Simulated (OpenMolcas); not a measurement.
# Single-point calculation, with input and output: BH3 (charge −1)

- system: BH3, charge −1, multiplicity 2
- method: HF/3-21G, UHF (OpenMolcas 26.06)

The geometry comes from this level: GFN2-xTB.

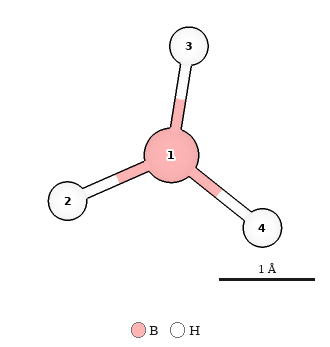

Fig. 1: The input geometry (ball-and-stick view, seen on its broad side; atoms are numbered from 1 in the order of the input).

Input
```
&GATEWAY
  BasLib
  $CurrDir
  Coord
  input.xyz
  Basis
  3-21G
  Group
  NoSym

&SEWARD

&SCF
  UHF
  Charge
  -1
  Spin
  2
  Scramble
  0.25
  PrOrbitals
  1 1
```

File input.xyz
```
4

B      0.150430    -0.037330    -0.233800
H      0.917080     0.452560     0.628490
H     -0.279230    -1.161080     0.118390
H     -0.788270     0.745860    -0.513080
```

Launch command:
```bash
export MOLCAS_MEM=1860
pymolcas step1.input > step1.log
```

The program's output
```
--- Start Module: gateway ---

                                              &GATEWAY

                       available to each process: 1.9 GB of memory, 1 thread

 Basis Set     1 Label: B.3-21G
 Basis set is read from library:.
 basistype.tbl is not found

 Basis Set     2 Label: H.3-21G
 Basis set is read from library:.
 basistype.tbl is not found

++    Symmetry information:
      ---------------------

                    Character Table for C1

                             E
                    a        1  x, y, xy, Rz, z, xz, Ry, yz, Rx, I
--

++    Basis set information:
      ----------------------

      Basis set label: B.3-21G.........

      Electronic valence basis set:
      ------------------
      Associated Effective Charge   5.000000 au
      Associated Actual Charge      5.000000 au
      Nuclear Model: Point charge

      Shell  nPrim  nBasis  Cartesian Spherical Contaminant
         s       6       3        X
         p       3       2        X

      Basis set label: H.3-21G.........

      Electronic valence basis set:
      ------------------
      Associated Effective Charge   1.000000 au
      Associated Actual Charge      1.000000 au
      Nuclear Model: Point charge

      Shell  nPrim  nBasis  Cartesian Spherical Contaminant
         s       3       2        X
--

++    Molecular structure info:
      -------------------------

                    ************************************************
                    **** Cartesian Coordinates / bohr, angstrom ****
                    ************************************************

     Center  Label                x              y              z                     x              y              z
        1      B1               0.284272      -0.070543      -0.441818              0.150430      -0.037330      -0.233800
        2      H2               1.733030       0.855214       1.187674              0.917080       0.452560       0.628490
        3      H3              -0.527668      -2.194123       0.223725             -0.279230      -1.161080       0.118390
        4      H4              -1.489614       1.409471      -0.969581             -0.788270       0.745860      -0.513080

                    ***************************************
                    *    InterNuclear Distances / bohr    *
                    ***************************************

               1 B1            2 H2            3 H3            4 H4
    1 B1       0.000000
    2 H2       2.368791        0.000000
    3 H3       2.368920        3.916429        0.000000
    4 H4       2.369736        3.917446        3.916020        0.000000

                    *******************************************
                    *    InterNuclear Distances / angstrom    *
                    *******************************************

               1 B1            2 H2            3 H3            4 H4
    1 B1       0.000000
    2 H2       1.253510        0.000000
    3 H3       1.253579        2.072485        0.000000
    4 H4       1.254010        2.073023        2.072268        0.000000

                    **************************************
                    *    Valence Bond Angles / degree    *
                    **************************************
                          Atom centers                 Phi
                      2 H2       1 B1       3 H3       111.51
                      2 H2       1 B1       4 H4       111.53
                      3 H3       1 B1       4 H4       111.46
--

            Nuclear Potential Energy              7.09735120 au

--- Stop Module: gateway /rc=_RC_ALL_IS_WELL_ ---

--- Start Module: seward ---

                                              &SEWARD

                       available to each process: 1.9 GB of memory, 1 thread

               SEWARD will generate:
                  Multipole Moment integrals up to order  2
                  Kinetic Energy integrals
                  Nuclear Attraction integrals (point charge)
                  One-Electron Hamiltonian integrals
                  Velocity integrals
                  Orbital angular momentum around (  0.2026  -0.0503  -0.3149 )
                  Velocity quadrupole around (  0.2026  -0.0503  -0.3149 )
                  Two-Electron Repulsion integrals

                   Integrals are discarded if absolute value <: 1.00E-14
                   Integral cutoff threshold is set to       <: 1.00E-16

            Nuclear Potential Energy              7.09735120 au

      Basis set specifications :
      Symmetry species         a
      Basis functions           15

--- Stop Module: seward /rc=_RC_ALL_IS_WELL_ ---

--- Start Module: scf ---

                                                &SCF

                       available to each process: 1.9 GB of memory, 1 thread

++    Input section:
      --------------

      Header of the integral files:

      Cartesian coordinates in angstrom:
      -----------------------------------------------------
      No.  Label        X            Y            Z
      -----------------------------------------------------
       1   B1         0.15043000  -0.03733000  -0.23380000
       2   H2         0.91708000   0.45256000   0.62849000
       3   H3        -0.27923000  -1.16108000   0.11839000
       4   H4        -0.78827000   0.74586000  -0.51308000
      -----------------------------------------------------
      Nuclear repulsion energy =    7.09735120
--

++    Orbital specifications:
      -----------------------

      Symmetry species               1
                                     a
      Frozen orbitals                0
      Start temperature = 0.500
      End temperature   = 0.010
      Temperature Factor= 0.460
      Deleted orbitals               0
      Total number of orbitals      15
      Number of basis functions     15
--

      Molecular charge                          -1.000

++    Optimization specifications:
      ----------------------------

      SCF Algorithm: Conventional USCF
      D(i)-D(i-1) density differences are used
      Number of density matrices in core                 5
      Maximum number of NDDO SCF iterations            400
      Maximum number of HF SCF iterations              400
      Threshold for SCF energy change             1.00E-09
      Threshold for density matrix                1.00E-04
      Threshold for Fock matrix                   1.50E-04
      Threshold for linear dependence             1.00E-09
      Threshold at which DIIS is turned on        1.50E-01
      Maximum depth in the DIIS procedure                5
      Maximum depth in the BFGS Hessian update          30
      Threshold at which QNR/C2DIIS is turned on  7.50E-02
      Threshold for Norm(delta) (QNR/C2DIIS)      1.00E-03
      All orbitals punched on: UHFORB
--

      Input vectors read from INPORB
      Orbital file label: *Guess orbitals
      Start orbitals are scrambled in order to introduce symmetry breaking

++ Convergence information
                               UHF SCF        iterations: Energy and convergence statistics

Iter     Tot. SCF        One-elec.       Two-elec.     Energy      Max Dij or  Max Fij      DNorm      TNorm      AccCon     Time
         Energy          Energy          Energy        Change      Delta Norm                                                in Sec.
   1   -23.940938479   -49.942736573    18.904446893   0.00E+00    2.93E-01*   1.54E+00*    4.67E+00   1.76E+01   None         0.
   2   -24.207184515   -48.109996067    16.805460350  -2.66E-01*   2.93E-01*   3.86E-01*    1.25E+01   1.67E+01   EDIIS        0.
   3   -25.711567159   -50.393353349    17.584434988  -1.50E+00*   1.45E-01*   5.38E-02*    1.13E+01   1.69E+01   EDIIS        0.
   4   -26.133966217   -50.510878132    17.279560713  -4.22E-01*   6.17E-02*   3.00E-02*    3.35E+00   1.68E+01   EDIIS        0.
   5   -26.180522195   -50.604942795    17.327069397  -4.66E-02*   3.36E-02*   1.61E-02*    4.97E-01   1.69E+01   EDIIS        0.
   6   -26.182981498   -50.595626332    17.315293632  -2.46E-03*   2.04E-02*   7.52E-03*    1.76E-01   1.69E+01   EDIIS        0.

       Fermi aufbau procedure completed!
      nOcc(alpha)=    5
      nOcc(beta) =    4

   7   -26.183753546   -50.601220812    17.320116063  -7.72E-04*   4.67E-03*   1.19E-02*    8.75E-02   1.69E+01   c2DIIS       0.
   8   -26.184233534   -50.603202841    17.321618104  -4.80E-04*   6.68E-03*   1.00E-03*    3.21E-02   1.69E+01   QNRc2DIIS    0.
   9   -26.184248445   -50.604048370    17.322448723  -1.49E-05*   9.12E-03*   5.20E-04*    1.39E-02   1.69E+01   QNRc2DIIS    0.
  10   -26.184256459   -50.603651842    17.322044181  -8.01E-06*   1.25E-03*   2.62E-04*    1.79E-02   1.69E+01   QNRc2DIIS    0.
  11   -26.184256885   -50.603827932    17.322219844  -4.26E-07*   1.65E-03*   1.68E-04*    2.27E-03   1.69E+01   QNRc2DIIS    0.
  12   -26.184257184   -50.603832614    17.322224228  -2.99E-07*   1.57E-04    1.57E-05     3.14E-03   1.69E+01   QNRc2DIIS    0.
  13   -26.184257187   -50.603881765    17.322273375  -3.20E-09*   2.29E-05    2.46E-06     3.63E-04   1.69E+01   QNRc2DIIS    0.
  14   -26.184257187   -50.603879496    17.322271106  -1.35E-10    2.14E-05    1.35E-06     5.20E-05   1.69E+01   QNRc2DIIS    0.

       Convergence after  14 Iterations
--

 *****************************************************************************************************************************
 *                                             SCF/KS-DFT Program, Final results                                             *
 *                                                       Final Results                                                       *
 *****************************************************************************************************************************

::    Total SCF energy                                -26.1842571873
      One-electron energy                             -50.6038794959
      Two-electron energy                              17.3222711065
      Nuclear repulsion energy                          7.0973512022
      Kinetic energy (interpolated)                    26.1768779182
      Virial theorem                                    1.0002819003
      Total spin, S(S+1)                                0.7589523994
      Total spin, S                                     0.5044662261
      Max non-diagonal density matrix element           0.0000059772
      Max non-diagonal Fock matrix element              0.0000018630

      All orbitals with orbital energies smaller than  E(LUMO)+0.5 are printed

++    Molecular orbitals:
      -------------------

      Title: UHF orbitals (alpha)

      Molecular orbitals for symmetry species 1: a

          Orbital            1         2         3         4         5         6         7         8         9        10
          Energy           -7.2448   -0.4211   -0.1748   -0.1747   -0.0123    0.5527    0.5529    0.6095    0.9054    0.9055
          Occ. No.          1.0000    1.0000    1.0000    1.0000    1.0000    0.0000    0.0000    0.0000    0.0000    0.0000

          Orbital           11
          Energy            0.9209
          Occ. No.          0.0000

--

      All orbitals with orbital energies smaller than  E(LUMO)+0.5 are printed

++    Molecular orbitals:
      -------------------

      Title: UHF orbitals (beta)

      Molecular orbitals for symmetry species 1: a

          Orbital            1         2         3         4         5         6         7         8
          Energy           -7.2299   -0.3669   -0.1674   -0.1673    0.4106    0.5784    0.5786    0.6342
          Occ. No.          1.0000    1.0000    1.0000    1.0000    0.0000    0.0000    0.0000    0.0000

--

++    Molecular charges:
      ------------------

      Mulliken charges per centre and basis function type
      ---------------------------------------------------

                            B1                      H2                      H3                      H4
                     alpha        beta       alpha        beta       alpha        beta       alpha        beta
      1s           1.6880      1.3891      0.5392      0.6469      0.5392      0.6469      0.5392      0.6470
      2px          0.5428      0.2375      0.0000      0.0000      0.0000      0.0000      0.0000      0.0000
      2pz          0.7358      0.1133      0.0000      0.0000      0.0000      0.0000      0.0000      0.0000
      2py          0.4159      0.3193      0.0000      0.0000      0.0000      0.0000      0.0000      0.0000
      Total        3.3825      2.0592      0.5392      0.6469      0.5392      0.6469      0.5392      0.6470
      Total              5.4416                  1.1861                  1.1861                  1.1862

      Charge           -0.4416                 -0.1861                 -0.1861                 -0.1862

      Total electronic charge=    9.000000

      Total            charge=   -1.000000
--

++    Molecular orbitals:
      -------------------

      Title: Natural orbitals

      Molecular orbitals for symmetry species 1: a

          Orbital            1         2         3         4         5         6         7         8         9        10
          Energy           -7.2358   -0.1704   -0.1706   -0.3919    0.2052    0.6778    0.6683    0.6673    1.2845    0.9927
          Occ. No.          2.0000    1.9987    1.9987    1.9981    1.0000    0.0019    0.0013    0.0013    0.0000    0.0000

          Orbital           11        12        13        14        15
          Energy            0.9102    1.0045    1.5530    1.4835    1.4086
          Occ. No.          0.0000    0.0000    0.0000    0.0000    0.0000

--

++    Molecular properties:
      ---------------------

      Charge (e):
                      =   -1.0000
      Dipole Moment (debye):
      Origin of the operator (angstrom)=    0.1072   -0.0266   -0.1666
                   X= -2.4624E-02               Y=  6.0844E-03               Z=  4.1078E-02           Total=  4.8278E-02
      Center of Charge (angstrom)
                     X=    0.11234219               Y=   -0.02787196               Z=   -0.17518668
      Quadrupole Moment (debye*angstrom):
      Origin of the operator (angstrom)=    0.1072   -0.0266   -0.1666
                  XX= -1.3682E+01              XY= -3.6321E-02              XZ= -2.3275E-01              YY= -1.3822E+01
                  YZ=  5.8389E-02              ZZ= -1.3468E+01
      In traceless form (debye*angstrom)
                  XX= -3.7075E-02              XY= -5.4481E-02              XZ= -3.4912E-01              YY= -2.4680E-01
                  YZ=  8.7583E-02              ZZ=  2.8388E-01
--

--- Stop Module: scf /rc=_RC_ALL_IS_WELL_ ---

.##################.
.# Happy landing! #.
.##################.

    Timing: Wall=2.08 User=1.61 System=0.42
```

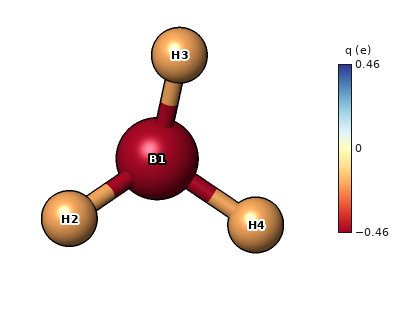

Fig. 2: Mulliken charges, as the colour of each atom (ball-and-stick view, seen at a tilt; atoms are numbered from 1 in the order of the input). By element: B −0.44 and H −0.19 e.

Key numbers

- outcome: converged
- total energy: −26.184257 hartree
- basis functions: 15
- ⟨S²⟩: 0.759
- hardware: 1 thread of Intel Xeon @ 2.50GHz (Skylake/Cascade Lake), 176 GiB of memory available, shared host
- wall time: 2.4 s
- peak memory: 0.37 GiB
